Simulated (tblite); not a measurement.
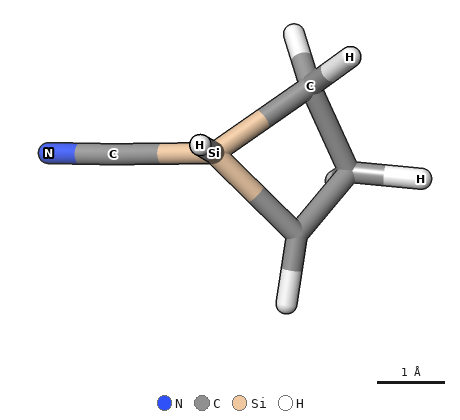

Starting structure of C₄H₆NSi (multiplicity 2). Style: stick. Shown at a tilt.

All numbers below come from tblite 0.8.0, GFN2-xTB geometry optimisation, gas phase.

```xyz
12

N     3.3446    0.3438   -0.7973
C     2.2865    0.5236   -0.3284
Si    0.6263    0.7809    0.4463
C    -0.7777    0.8358   -0.6795
C    -1.1132   -0.6024   -0.4721
C    -0.3613   -0.7583    0.8706
H     0.5449    1.8394    1.4868
H    -0.8479    1.3862   -1.5897
H    -0.7270   -1.2393   -1.2905
H    -2.1952   -0.7828   -0.3993
H    -0.9951   -0.6428    1.7554
H     0.2163   -1.6848    0.9716
```

> Predict the outcome.

After 76 geometry steps the energy has fallen by 9.91 kcal/mol. The atom that moves furthest after the best rigid fit is H9 (0.46 Å). Largest moves by element: H 0.46 Å, N 0.37 Å, C 0.29 Å, Si 0.06 Å. Near-neighbour distances that change, for instance: Si3–C4 1.800 → 1.852 Å, Si3–C6 1.877 → 1.922 Å, N1–C2 1.171 → 1.146 Å, Si3–H7 1.487 → 1.464 Å. Among the angles between lasting bonds that change: Si3–C4–H8 126.9° → 139.8°, C4–Si3–H7 111.9° → 123.7°, C2–Si3–H7 116.2° → 106.4°. Cost: 0.4 s on 1 thread of Arm Neoverse V1 (shared host).

History of the run:

```csv
step,"E − E(0), kcal/mol"
0,0.00
1,3.27
2,-3.72
3,-4.56
4,-6.33
5,-7.17
6,-7.62
7,-7.99
8,-8.34
9,-8.67
10,-8.83
13,-9.07
17,-9.30
20,-9.36
24,-9.41
27,-9.51
31,-9.69
34,-9.73
38,-9.75
41,-9.78
45,-9.81
48,-9.82
52,-9.84
55,-9.87
59,-9.89
62,-9.90
66,-9.90
69,-9.91
73,-9.91
76,-9.91
```

The structure at the end:

```xyz
12

N     3.4777    0.4749   -0.4825
C     2.3982    0.6140   -0.1249
Si    0.6245    0.8429    0.4281
C    -0.6473    0.7120   -0.9111
C    -1.2188   -0.5755   -0.4362
C    -0.2962   -0.8075    0.7786
H     0.6399    1.9090    1.4317
H    -0.9944    1.2584   -1.7720
H    -1.1615   -1.3692   -1.1881
H    -2.2763   -0.4895   -0.1644
H    -0.8385   -0.8540    1.7188
H     0.2939   -1.7163    0.6960
```

After the run, drawn alike:

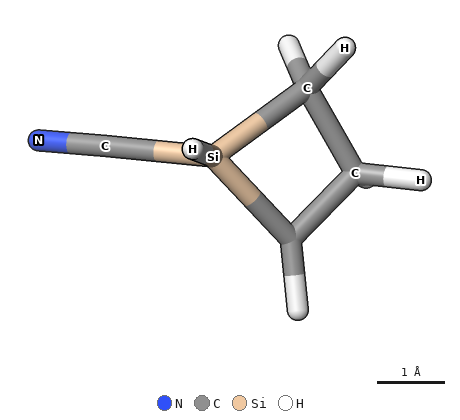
